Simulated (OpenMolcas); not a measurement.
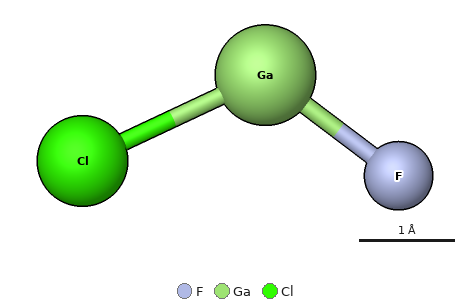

Fig. 1: The input geometry (ball-and-stick view, seen on its broad side). Sticks mark near contacts.

## Excited-state calculation of GaClF (part 1 of 2)

GaClF, multiplicity 2, SMILES [F][Ga][Cl], computed with CASPT2/def2-SVP (OpenMolcas 26.06).

The geometry comes from this level: PBE0-D4/def2-TZVP.

## Output
```
--- Start Module: gateway ---

                                              &GATEWAY

                       available to each process: 1.9 GB of memory, 1 thread

++    Symmetry information:
      ---------------------

                    Character Table for C1

                             E
                    a        1  x, y, xy, Rz, z, xz, Ry, yz, Rx, I
--

++    Basis set information:
      ----------------------

      Basis set label: F.DEF2-SVP.........

      Electronic valence basis set:
      ------------------
      Associated Effective Charge   9.000000 au
      Associated Actual Charge      9.000000 au
      Nuclear Model: Point charge

      Shell  nPrim  nBasis  Cartesian Spherical Contaminant
         s       7       3        X
         p       4       2        X
         d       1       1                 X

      Basis set label: GA.DEF2-SVP.........

      Electronic valence basis set:
      ------------------
      Associated Effective Charge  31.000000 au
      Associated Actual Charge     31.000000 au
      Nuclear Model: Point charge

      Shell  nPrim  nBasis  Cartesian Spherical Contaminant
         s      14       5        X
         p      10       4        X
         d       6       3                 X

      Basis set label: CL.DEF2-SVP.........

      Electronic valence basis set:
      ------------------
      Associated Effective Charge  17.000000 au
      Associated Actual Charge     17.000000 au
      Nuclear Model: Point charge

      Shell  nPrim  nBasis  Cartesian Spherical Contaminant
         s      10       4        X
         p       7       3        X
         d       1       1                 X
--

++    Molecular structure info:
      -------------------------

                    ************************************************
                    **** Cartesian Coordinates / bohr, angstrom ****
                    ************************************************

     Center  Label                x              y              z                     x              y              z
        1      F1              -2.685490       0.559170      -1.426365             -1.421100       0.295900      -0.754800
        2      GA2              0.125478       1.227566       0.212027              0.066400       0.649600       0.112200
        3      CL3              2.539603      -1.909190       1.189205              1.343900      -1.010300       0.629300

                    ***************************************
                    *    InterNuclear Distances / bohr    *
                    ***************************************

               1 F1            2 GA2           3 CL3
    1 F1       0.000000
    2 GA2      3.321539        0.000000
    3 CL3      6.343154        4.077023        0.000000

                    *******************************************
                    *    InterNuclear Distances / angstrom    *
                    *******************************************

               1 F1            2 GA2           3 CL3
    1 F1       0.000000
    2 GA2      1.757683        0.000000
    3 CL3      3.356653        2.157468        0.000000
--

            Nuclear Potential Energy            237.37867900 au

--- Stop Module: gateway /rc=_RC_ALL_IS_WELL_ ---

--- Start Module: seward ---

                                              &SEWARD

                       available to each process: 1.9 GB of memory, 1 thread

               SEWARD will generate:
                  Multipole Moment integrals up to order  2
                  Kinetic Energy integrals
                  Nuclear Attraction integrals (point charge)
                  One-Electron Hamiltonian integrals
                  Velocity integrals
                  Orbital angular momentum around (  0.3779   0.2317   0.2368 )
                  Velocity quadrupole around (  0.3779   0.2317   0.2368 )
                  Two-Electron Repulsion integrals

                   Integrals are discarded if absolute value <: 1.00E-14
                   Integral cutoff threshold is set to       <: 1.00E-16

            Nuclear Potential Energy            237.37867900 au

      Basis set specifications :
      Symmetry species         a
      Basis functions           64

--- Stop Module: seward /rc=_RC_ALL_IS_WELL_ ---
--- Module seward spent 1 second ---

--- Start Module: rasscf ---

                                              &RASSCF

                       available to each process: 1.9 GB of memory, 1 thread

      Header of the ONEINT file:
      --------------------------

      OrdInt status: non-squared

      Cartesian coordinates in angstrom:
      -----------------------------------------------------
      No.  Label        X            Y            Z
      -----------------------------------------------------
       1   F1        -1.42110000   0.29590000  -0.75480000
       2   GA2        0.06640000   0.64960000   0.11220000
       3   CL3        1.34390000  -1.01030000   0.62930000
      -----------------------------------------------------
      Nuclear repulsion energy =  237.37867900

++    Wave function specifications:
      -----------------------------

      Number of closed shell electrons          54
      Number of electrons in active shells       3
      Max number of holes in RAS1 space          0
      Max nr of electrons in RAS3 space          0
      Number of inactive orbitals               27
      Number of active orbitals                  3
      Number of secondary orbitals              34
      Spin quantum number                      0.5
      State symmetry                             1
--

++    Orbital specifications:
      -----------------------

      Symmetry species                           1
                                                 a
      Frozen orbitals                            0
      Inactive orbitals                         27
      Active orbitals                            3
      RAS1 orbitals                              0
      RAS2 orbitals                              3
      RAS3 orbitals                              0
      Secondary orbitals                        34
      Deleted orbitals                           0
      Number of basis functions                 64
--

++    CI expansion specifications:
      ----------------------------

      Number of CSFs                             8
      Number of determinants                     9
      Number of root(s) required                 2
      Root chosen for geometry opt.              2
      CI roots used                              1     2
      weights                                0.500 0.500
      highest root included in the CI            2
      max. size of the explicit Hamiltonian      8
--

++    Optimization specifications:
      ----------------------------

      RASSCF algorithm: Conventional
      Maximum number of macro iterations       200
      Maximum number of SX iterations          100
      Threshold for RASSCF energy            1.000E-08
      Threshold for max MO rotation          1.000E-01
      Threshold for max BLB element          1.000E-04
      Level shift parameter                  5.000E-01
      Make Quasi-Newton update
--

      The MO-coefficients are taken from the file:
      step2.RasOrb
      Title: RASSCF average (pseudo-natural) orbitals

      Total molecular charge    0.00

      ************************************************************************************************************************
      *                                            Wave function control section                                             *
      ************************************************************************************************************************

                                         RASSCF iterations: Energy and convergence statistics
                                         ----------------------------------------------------

          iter iter root      energy       change     param      element    value   shift minimum  type update hh:mm:ss
 Nr of preliminary CI iterations:   1
      Total energies have been shifted. Add                -2000.00 au
        1   1    3    0  -481.71635324    0.00E+00   4.61E-05   26  29 1  5.54E-06   0.28   0.00    SX    NO    0:00:00
        2   1    3    0  -481.71635324   -4.65E-10   3.28E-05   26  29 1  3.62E-06   0.28   0.00    SX    NO    0:00:00
        3   1    3    0  -481.71635324   -1.34E-10   2.42E-05   26  29 1  2.51E-06   0.28   0.00    SX    NO    0:00:00
        4   1    3    0  -481.71635324   -6.23E-11   1.85E-05   26  29 1  1.87E-06   0.28   0.00    SX    NO    0:00:00
      Convergence after  4 iterations
        5   1    3    0  -481.71635324   -3.46E-11   1.85E-05   26  29 1  1.43E-06   0.28   0.00    SX    NO    0:00:00

      ************************************************************************************************************************
                                                      Wave function printout:
                       occupation of active orbitals, and spin coupling of open shells (u,d: Spin up or down)
      ************************************************************************************************************************

      Note: transformation to natural orbitals
      has been made, which may change the order of the CSFs.

      printout of CI-coefficients larger than  0.05 for root  1
      energy=   -2481.789604
      conf/sym  111     Coeff  Weight
             1  2u0   0.99713 0.99428
             2  u20   0.05828 0.00340

      printout of CI-coefficients larger than  0.05 for root  2
      energy=   -2481.643103
      conf/sym  111     Coeff  Weight
             3  20u   0.98798 0.97611
             5  02u  -0.07916 0.00627
             6  uud   0.12456 0.01552

      Natural orbitals and occupation numbers for root  1
      sym 1:   1.997318   0.998028   0.004654

      Natural orbitals and occupation numbers for root  2
      sym 1:   1.971638   0.028362   1.000000

      ************************************************************************************************************************
      *                                                    Final results                                                     *
      ************************************************************************************************************************

++    Final optimization conditions:
      ------------------------------

      Average CI energy                           -2481.71635324
      RASSCF energy for state  2                  -2481.64310292
      Super-CI energy                                -0.00000000
      RASSCF energy change                           -0.00000000
      Max change in MO coefficients               8.638E-06
      Max non-diagonal density matrix element     1.849E-05
      Maximum BLB matrix element                  1.432E-06
      (orbital pair  26,  29 in symmetry   1)
      Norm of electronic gradient            4.970E-02
--

      Final state energy(ies):
      ------------------------

::    RASSCF root number  1 Total energy:  -2481.78960355
::    RASSCF root number  2 Total energy:  -2481.64310292
      Von Neumann Entropy (Root   1) =  0.52272

      Mulliken population analysis for root number:  1
      -----------------------------------------------

++    Molecular charges:
      ------------------

      Mulliken charges per centre
      ---------------------------

                F1      GA2     CL3
      Total    9.5544 30.0883 17.3573

      N-E     -0.5544  0.9117 -0.3573

      Total electronic charge=   57.000000

      Total            charge=   -0.000000
--

      Expectation values of various properties for root number:  1
      -----------------------------------------------------------

++    Molecular properties:
      ---------------------

      Charge (e):
                      =   -0.0000
      Dipole Moment (debye):
      Origin of the operator (angstrom)=    0.2000    0.1226    0.1253
                   X=  8.1400E-01               Y=  2.2713E+00               Z=  7.1516E-01           Total=  2.5165E+00
      Quadrupole Moment (debye*angstrom):
      Origin of the operator (angstrom)=    0.2000    0.1226    0.1253
                  XX= -3.8741E+01              XY=  1.4266E+00              XZ= -4.7051E+00              YY= -3.2954E+01
                  YZ=  4.4650E-01              ZZ= -3.2532E+01
      In traceless form (debye*angstrom)
                  XX= -5.9982E+00              XY=  2.1398E+00              XZ= -7.0577E+00              YY=  2.6821E+00
                  YZ=  6.6976E-01              ZZ=  3.3161E+00
--

      Mulliken spin population analysis for root number:  1
      ---------------------------------------------------

++    Molecular charges:
      ------------------

      Mulliken spin population per centre
      ---------------------------

                F1      GA2     CL3
      Total    0.0356  0.8714  0.0930

      Total electronic spin=    1.000000
--

      Von Neumann Entropy (Root   2) =  0.60738

      Mulliken population analysis for root number:  2
      -----------------------------------------------

++    Molecular charges:
      ------------------

      Mulliken charges per centre
      ---------------------------

                F1      GA2     CL3
      Total    9.5137 30.3013 17.1850

      N-E     -0.5137  0.6987 -0.1850

      Total electronic charge=   57.000000

      Total            charge=   -0.000000
--

      Expectation values of various properties for root number:  2
      -----------------------------------------------------------

++    Molecular properties:
      ---------------------

      Charge (e):
                      =   -0.0000
      Dipole Moment (debye):
      Origin of the operator (angstrom)=    0.2000    0.1226    0.1253
                   X=  1.7909E+00               Y=  2.8813E+00               Z=  1.3283E+00           Total=  3.6433E+00
      Quadrupole Moment (debye*angstrom):
      Origin of the operator (angstrom)=    0.2000    0.1226    0.1253
                  XX= -3.9278E+01              XY=  2.1715E-01              XZ= -1.4847E+00              YY= -2.8741E+01
                  YZ=  1.0263E+00              ZZ= -3.7264E+01
      In traceless form (debye*angstrom)
                  XX= -6.2750E+00              XY=  3.2573E-01              XZ= -2.2271E+00              YY=  9.5298E+00
                  YZ=  1.5394E+00              ZZ= -3.2549E+00
--

      Mulliken spin population analysis for root number:  2
      ---------------------------------------------------

++    Molecular charges:
      ------------------

      Mulliken spin population per centre
      ---------------------------

                F1      GA2     CL3
      Total    0.0043  1.0234 -0.0277

      Total electronic spin=    1.000000
--

      Average orbitals are written to the RASORB file
      Natural orbitals for root   1 are written to the RASORB.1 file
      Natural orbitals for root   2 are written to the RASORB.2 file
      Spin density orbitals for root   1 are written to the SPDORB.1 file
      Spin density orbitals for root   2 are written to the SPDORB.2 file

--- Stop Module: rasscf /rc=_RC_ALL_IS_WELL_ ---
--- Module rasscf spent 1 second ---

--- Start Module: caspt2 ---

                                              &CASPT2

                       available to each process: 1.9 GB of memory, 1 thread

++    Wave function specifications:
      -----------------------------

      Number of closed shell electrons          14
      Number of electrons in active shells       3
      Max number of holes in RAS1 space          0
      Max number of electrons in RAS3 space      0
      Number of inactive orbitals                7
      Number of active orbitals                  3
      Number of secondary orbitals              34
      Spin quantum number                      0.5
      State symmetry                             1
      Number of CSFs                             8
      Number of CASSCF root(s) available         2
      CASPT2 state passed to geometry opt.       2
      A file JOBMIX will be created
      This is a MULTI-STATE CASSCF reference
      Number of CI roots used                    2
      These are:                                 1   2
      Off-diagonal elements of Heff are computed
--

++    Orbital specifications:
      -----------------------
```

The OpenMolcas run behind this (3 atoms in its input) needed 3.9 s of wall time on one thread of Intel Xeon Platinum 8375C (Ice Lake). Command: `pymolcas step6.input > step6.log`. The host was shared, so the time is rough.
